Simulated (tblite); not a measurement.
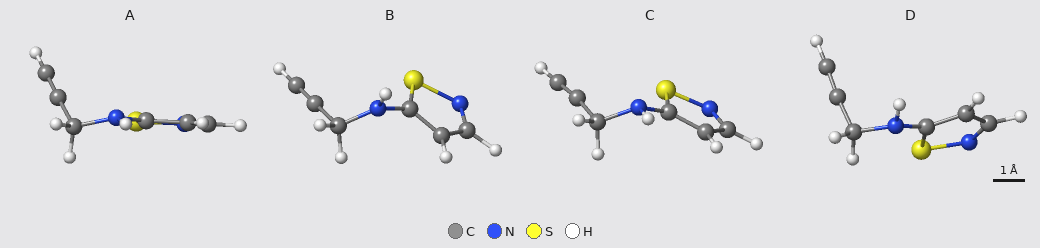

4 geometries from one relaxation of C6H6N2S, in shuffled order. A ball-and-stick model, seen from a free direction.

All numbers below come from tblite, GFN2-xTB geometry optimisation, gas phase. 

### Put them in the order of the run, from the start to the converged end.

B, C, A, D. They are steps 0, 37, 78, 114, at +106.7 kJ/mol, +23.4 kJ/mol, +9.30 kJ/mol relative to the last. The largest move after the best rigid fit is that of the S atom, 2.32 Å. By element the largest moves are S 2.32 Å, H 1.97 Å, N 1.31 Å, C 0.77 Å. Among the contacts that change: N–S 1.775 → 1.638 Å, C–N 1.438 → 1.365 Å, C–H 1.141 → 1.077 Å, H–N 1.070 → 1.011 Å. Among the angles between lasting bonds that change: N–C–C 121.5° → 128.5°, C–C–H 118.0° → 124.8°, C–N–S 104.2° → 110.6°. The energy falls by 106.7 kJ/mol in 114 geometry steps.

Time and hardware: the GFN2-xTB geometry optimisation behind this (15 atoms in its input) took 0.67 s of wall time on one thread of Arm Neoverse V2, with a peak memory of 0.18 GiB. The host was shared with other jobs.
